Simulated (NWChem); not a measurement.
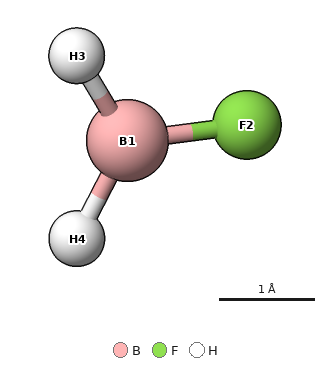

**Figure 1.** The input geometry (ball-and-stick view, seen at a tilt; atoms are numbered from 1 in the order of the input).

# BH$_{2}$F: single-point calculation

System: BH$_{2}$F.
Method: BLYP/STO-3G, RKS (NWChem 7.3.0).

The input
```
start bfh2
title "BFH2"
memory stack 880 mb heap 220 mb global 1100 mb
charge 0

geometry noautosym nocenter noautoz
B     0.265870   -0.997520    4.487300
F     0.822570   -1.026020    5.680260
H     0.744740   -1.683540    3.630610
H    -0.685540   -0.287180    4.331600
end

basis spherical bse
* library STO-3G
end

dft
xc becke88 lyp
grid fine
convergence energy 1e-08
iterations 100
mulliken
print low
end

task dft
```

Hardware: 1 thread of Intel Xeon (Sapphire Rapids), 16 GiB of memory available, shared host.

Command:
```bash
nwchem bfh2.nw > bfh2.out
```

Output
```
Northwest Computational Chemistry Package (NWChem) 7.3.0
             --------------------------------------------------------

           Job information
           ---------------

    nwchem branch   = 7.3.0
    use scalapack   = T
    input           = bfh2.nw
    prefix          = bfh2.
    data base       = ./bfh2.db
    status          = startup
    nproc           =        1

           Memory information
           ------------------

    heap     =     28835836 doubles =      220.0 Mbytes
    stack    =    115343361 doubles =      880.0 Mbytes
    global   =    144179200 doubles =     1100.0 Mbytes (distinct from heap & stack)
    total    =    288358397 doubles =     2200.0 Mbytes
    verify   = yes
    hardfail = no

           Directory information
           ---------------------

  0 permanent = .
  0 scratch   = .

                                NWChem Input Module
                                -------------------

                                       BFH2
                                       ----

 Scaling coordinates for geometry "geometry" by  1.889725989
 (inverse scale =  0.529177249)

                             Geometry "geometry" -> ""
                             -------------------------

 Output coordinates in angstroms (scale by  1.889725989 to convert to a.u.)

  No.       Tag          Charge          X              Y              Z
 ---- ---------------- ---------- -------------- -------------- --------------
    1 B                    5.0000     0.26587000    -0.99752000     4.48730000
    2 F                    9.0000     0.82257000    -1.02602000     5.68026000
    3 H                    1.0000     0.74474000    -1.68354000     3.63061000
    4 H                    1.0000    -0.68554000    -0.28718000     4.33160000

      Atomic Mass
      -----------

      B                 11.009310
      F                 18.998400
      H                  1.007825

 Effective nuclear repulsion energy (a.u.)      27.1756375368

            Nuclear Dipole moment (a.u.)
            ----------------------------
        X                 Y               Z
 ---------------- ---------------- ----------------
    16.6138661793   -30.5993880701   154.0524468013

            XYZ format geometry
            -------------------
     4
 geometry
 B                     0.26587000    -0.99752000     4.48730000
 F                     0.82257000    -1.02602000     5.68026000
 H                     0.74474000    -1.68354000     3.63061000
 H                    -0.68554000    -0.28718000     4.33160000

 ==============================================================================
                                internuclear distances
 ------------------------------------------------------------------------------
       center one      |      center two      | atomic units |  angstroms
 ------------------------------------------------------------------------------
    2 F                |   1 B                |     2.48833  |     1.31677
    3 H                |   1 B                |     2.26283  |     1.19744
    4 H                |   1 B                |     2.26295  |     1.19750
 ------------------------------------------------------------------------------
                         number of included internuclear distances:          3
 ==============================================================================

 ==============================================================================
                                 internuclear angles
 ------------------------------------------------------------------------------
        center 1       |       center 2       |       center 3       |  degrees
 ------------------------------------------------------------------------------
    2 F                |   1 B                |   3 H                |   117.82
    2 F                |   1 B                |   4 H                |   117.81
    3 H                |   1 B                |   4 H                |   124.37
 ------------------------------------------------------------------------------
                            number of included internuclear angles:          3
 ==============================================================================

 Summary of "ao basis" -> "" (spherical)
 ------------------------------------------------------------------------------
       Tag                 Description            Shells   Functions and Types
 ---------------- ------------------------------  ------  ---------------------
 *                           STO-3G                   on all atoms

                                 NWChem DFT Module
                                 -----------------

                                       BFH2

                      Basis "ao basis" -> "ao basis" (spherical)
                      -----
  [basis functions not shown]

 Summary of "ao basis" -> "ao basis" (spherical)
 ------------------------------------------------------------------------------
       Tag                 Description            Shells   Functions and Types
 ---------------- ------------------------------  ------  ---------------------
 B                           STO-3G                  3        5   2s1p
 F                           STO-3G                  3        5   2s1p
 H                           STO-3G                  1        1   1s

  Caching 1-el integrals
   Time after variat. SCF:      0.0

     ---------------------------------------------
      Total Density - Mulliken Population Analysis
     ---------------------------------------------

    Atom       Charge   Shell Charges
 -----------   ------   -------------------------------------------------------
    1 B    5     4.32   1.99  1.05  1.28
    2 F    9     9.42   2.00  1.92  5.50
    3 H    1     1.13   1.13
    4 H    1     1.13   1.13
   Time prior to 1st pass:      0.0

           Memory utilization after 1st SCF pass:
           Heap Space remaining (MW):        0.00                  46
          Stack Space remaining (MW):      115.34           115343148

   convergence    iter        energy       DeltaE   RMS-Dens  Diis-err    time
 ---------------- ----- ----------------- --------- --------- ---------  ------
 d= 0,ls=0.0,diis     1   -124.0198849980 -1.51D+02  1.71D-01  4.18D-01     0.1
 d= 0,ls=0.0,diis     2   -123.4525486432  5.67D-01  1.15D-01  4.78D+00     0.2
 d= 0,ls=0.0,diis     3   -124.1108757728 -6.58D-01  9.41D-03  1.60D-02     0.2
 d= 0,ls=0.0,diis     4   -124.1133937752 -2.52D-03  2.44D-03  5.14D-04     0.3
 d= 0,ls=0.0,diis     5   -124.1134999853 -1.06D-04  1.64D-04  5.49D-06     0.3
 d= 0,ls=0.0,diis     6   -124.1135008961 -9.11D-07  1.86D-05  6.83D-08     0.4
 d= 0,ls=0.0,diis     7   -124.1135009078 -1.17D-08  3.03D-07  6.07D-12     0.4
 d= 0,ls=0.0,diis     8   -124.1135009078 -1.19D-12  5.63D-08  5.77D-13     0.5

         Total DFT energy =     -124.113500907783
      One electron energy =     -225.717775770903
           Coulomb energy =       89.728858340718
    Exchange-Corr. energy =      -15.300221014391
 Nuclear repulsion energy =       27.175637536793

 Numeric. integr. density =       16.000000007028

     Total iterative time =      0.4s

     ---------------------------------------------
      Total Density - Mulliken Population Analysis
     ---------------------------------------------

    Atom       Charge   Shell Charges
 -----------   ------   -------------------------------------------------------
    1 B    5     4.82   1.99  0.97  1.86
    2 F    9     9.05   2.00  1.94  5.11
    3 H    1     1.06   1.06
    4 H    1     1.06   1.06

     -------------------------------------------
      Total Density - Lowdin Population Analysis
     -------------------------------------------

    Atom       Charge   Shell Charges
 -----------   ------   -------------------------------------------------------
    1 B    5     4.94   1.98  0.95  2.01
    2 F    9     8.93   2.00  1.83  5.10
    3 H    1     1.07   1.07
    4 H    1     1.07   1.07

 Task  times  cpu:        0.5s     wall:        0.5s
 Total times  cpu:        0.5s     wall:        0.5s
```

Key numbers

```tsv
quantity	value
outcome	converged
total energy	−124.113501 hartree
wall time	1.1 s
peak memory	0.11 GiB
```
